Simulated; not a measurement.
# TiC/MoS2/TiC: conductance against the thickness of the layer, part 6 of 6

How fast does the current through TiC/MoS2/TiC fall with each added layer? Both electrodes are TiC rock salt(111); the barrier is MoS2 3R layers (two layers in the relaxed core). In the first transport cell, after relaxation, the nearest pair of electrode and barrier is Ti–S at 2.49 Å, along the normal, at the lower face and Ti–S at 2.49 Å, along the normal, at the upper one. All share a net of side 3.17 Å, which strains the lower electrode by +3.5 % and the barrier by +0.0 %, against typed lattice constants near PBE's. The first steps treat the bulk electrodes alone.

PBE+D3(BJ) DFT, plane waves, PAW files (the session's first sound run).

So far, transmission at the Fermi level (a spin, zone mean): step 4 (T(E) of the junction) 0.183; step 5 (conductance, atomic planes in the barrier 3, gap between the electrodes 8.16 Å) 0.0868; step 6 (conductance, 36 atoms) 0.103; step 7 (conductance, atomic planes in the barrier 9, gap between the electrodes 20.02 Å) 0.0105.

**10. A repeat with changed settings, 36 atoms (continued)**

Level of this step: PBE DFT, plane waves, PAW files; ballistic transmission by layer matching between semi-infinite leads; changed: scf.mixing.algorithm = "msr1", scf.mixing.beta = 0.7, scf.mixing.ndim = 4.

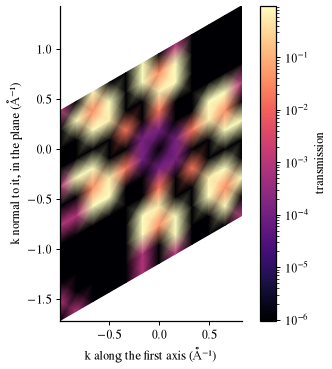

Transmission over k1 and k2. At 0.0000 eV from the Fermi level; zeros and values more than six decades under the largest are shown at that floor.

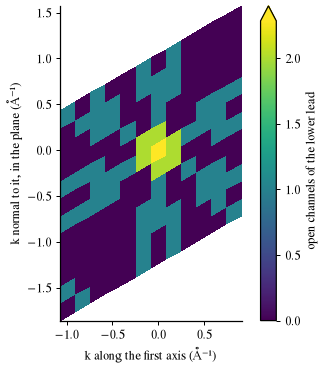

Open channels of the lower lead over k1 and k2. At 0.0000 eV from the Fermi level.

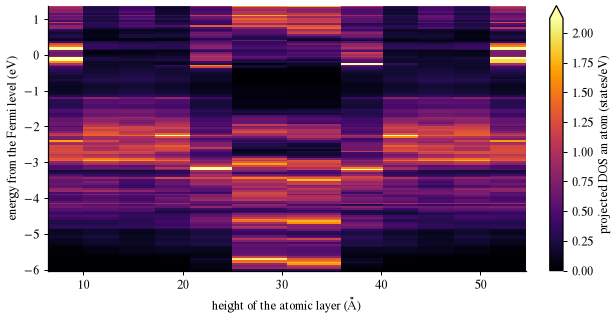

Projected DOS an atom over height of the atomic layer and energy from the Fermi level. Layers: Ti C Ti C Ti C Ti C Ti C Ti C Ti C Ti S Mo S S Mo S Ti C Ti C Ti C Ti C Ti C Ti C Ti C Ti; projections on atoms miss part of the total, and the computed bands can run out at the top of the range; a column is the mean of 3 neighbouring layers, the last of those left over.

The transmission at the Fermi level, both spins, is 0.366 against 0.365 in the twin: no change within 1 %.

**11. A repeat with changed settings, 33 atoms**

This step: PBE DFT, plane waves, PAW files; ballistic transmission by layer matching between semi-infinite leads; changed: output.transmission.temperature = 0.5.

System of this step: TiC/MoS2/TiC. The cell holds 33 atoms: 16 Ti, 14 C, 2 S and 1 Mo. Its edges and angles: a = 3.170 Å, b = 3.170 Å, c = 55.056 Å, α = 90.0°, β = 90.0°, γ = 120.0°. Regions: left electrode, 15 atoms (8 Ti and 7 C); barrier, 3 atoms (2 S and 1 Mo); right electrode, 15 atoms (8 Ti and 7 C). Vacuum lies along c.

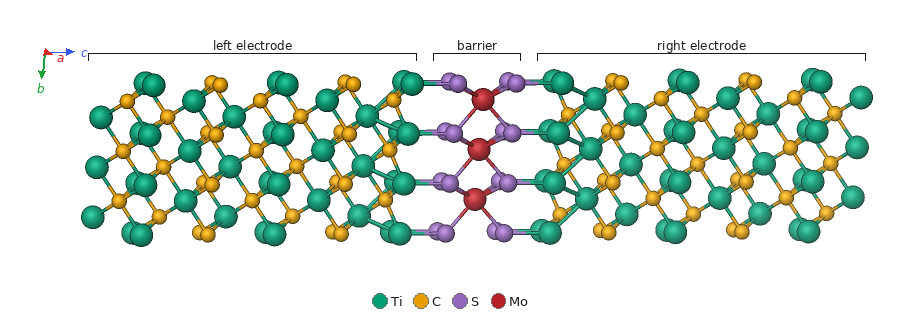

The cell of this step (titanium teal, carbon orange, sulfur purple, molybdenum red). 1×3×1 cells are drawn. Some periodic images of atoms are drawn too.

This run repeats an earlier one, its twin (the conductance run, 3 atomic planes between the electrodes), with one setting changed (output.transmission.temperature; files written aside). The setting was drawn as a possible misstep, on purpose. Where the input is shown as a difference, that is against the step before, not the twin.

Contents of input.yaml:

```yaml
crystal:
  lattice:
    - [3.17, 0.0, 0.0]
    - [-1.585, 2.74530053, 0.0]
    - [0.0, 0.0, 55.0563332379]
  atoms:
    - { symbol: Ti, position: [0.33333333, 0.66666667, 0.1271425027] }
    - { symbol: C, position: [0.66666667, 0.33333333, 0.1490357461] }
    - { symbol: Ti, position: [0.0, 0.0, 0.1709289895] }
    - { symbol: C, position: [0.33333333, 0.66666667, 0.1928222328] }
    - { symbol: Ti, position: [0.66666667, 0.33333333, 0.2147154762] }
    - { symbol: C, position: [0.0, 0.0, 0.2366087196] }
    - { symbol: Ti, position: [0.33333333, 0.66666667, 0.2585019629] }
    - { symbol: C, position: [0.66666667, 0.33333333, 0.2803952063] }
    - { symbol: Ti, position: [0.0, 0.0, 0.3022884497] }
    - { symbol: C, position: [0.33333333, 0.66666667, 0.324181693] }
    - { symbol: Ti, position: [0.66666667, 0.33333333, 0.3460749364] }
    - { symbol: C, position: [0.0, 0.0, 0.3679681798] }
    - { symbol: Ti, position: [0.33333333, 0.66666667, 0.3898614231] }
    - { symbol: C, position: [0.66666667, 0.33333333, 0.4117546665] }
    - { symbol: Ti, position: [0.0, 0.0, 0.4259421893] }
    - { symbol: S, position: [0.0, 0.0, 0.471177981] }
    - { symbol: Mo, position: [0.66666667, 0.33333333, 0.4999978517] }
    - { symbol: S, position: [0.0, 0.0, 0.5287666043] }
    - { symbol: Ti, position: [0.0, 0.0, 0.5740684199] }
    - { symbol: C, position: [0.33333333, 0.66666667, 0.5882453335] }
    - { symbol: Ti, position: [0.66666667, 0.33333333, 0.6101385769] }
    - { symbol: C, position: [0.0, 0.0, 0.6320318202] }
    - { symbol: Ti, position: [0.33333333, 0.66666667, 0.6539250636] }
    - { symbol: C, position: [0.66666667, 0.33333333, 0.675818307] }
    - { symbol: Ti, position: [0.0, 0.0, 0.6977115503] }
    - { symbol: C, position: [0.33333333, 0.66666667, 0.7196047937] }
    - { symbol: Ti, position: [0.66666667, 0.33333333, 0.7414980371] }
    - { symbol: C, position: [0.0, 0.0, 0.7633912804] }
    - { symbol: Ti, position: [0.33333333, 0.66666667, 0.7852845238] }
    - { symbol: C, position: [0.66666667, 0.33333333, 0.8071777672] }
    - { symbol: Ti, position: [0.0, 0.0, 0.8290710105] }
    - { symbol: C, position: [0.33333333, 0.66666667, 0.8509642539] }
    - { symbol: Ti, position: [0.66666667, 0.33333333, 0.8728574973] }
kpoints:
  mp_grid: { grid: [12, 12, 1] }
scf:
  occupations: { method: fermi_dirac, width: 0.1 }
  max_iter: 150
hamiltonian:
  xc: pbe
output:
  transmission:
    kmesh: [30, 30]
    e_range: [-0.26, 0.27]
    de: 0.0375
    leads: [[6, 8], [25, 27]]
    temperature: 0.5
```

On the command line:

```console
dft run input.yaml --threads 4 --pin off --max-ram 10240MiB --backend cpu --events-out ev --progress --plain --runs-dir out
```

Numbers of over 12 decimals in the logs are rounded to 6 here.

Output:

```text
Error: invalid value for `output.transmission.temperature`: must be finite and ≥ 1.2; got 0.5 K
```

Wall time 0.04 s (4 threads of Arm Neoverse V1, shared host); peak memory 0.082 GiB.

The program refused the input before any cycle.

The program's message: “Error: invalid value for `output.transmission.temperature`: must be finite and ≥ 1.2; got 0.5 K”

The change that led to it: output.transmission.temperature = 0.5.

**12. Results**

| Quantity | Value |
| --- | --- |
| 1/G at 8.16 Å gap | 0.0129 Ω um² |
| 1/G at 20.0 Å gap | 0.115 Ω um² |
| decay constant β | 0.18 Å⁻¹ |

**Reading.** A fit of ln G against d gives β = 0.18 Å⁻¹, and step by step the slopes are -0.02 and 0.39 Å⁻¹. They differ by more than a fifth, so the fit is an average; how much of this is a real bend and how much error of the runs wasn't traced. At the Fermi level the layers of the barrier in the wide-window run (6 planes) hold from 0.18 to 0.99 states an eV and atom: none is empty there, through tails of the electrodes' states or through bands of its own. The program's largest error estimate on these conductances is 43 %, from the mesh across the current, in the run that gave 8.7e12 S/m². No spin-orbit coupling, phonons, disorder or image charges enter; the interfaces are ordered, one cell wide and lattice-matched by strain. Semilocal gaps are too small, which can bring a band edge of the barrier nearer to the Fermi level than it is.

[Logs are printed without paths, hosts, clocks, repeated set-up lines and the standing remarks that a program may print on its own settings, such as how far it seeks lower states.]

[Hosts, paths, dates, database ids (printed as entryN), source tags and the programs' standing remarks are cut or masked in the printed files.]
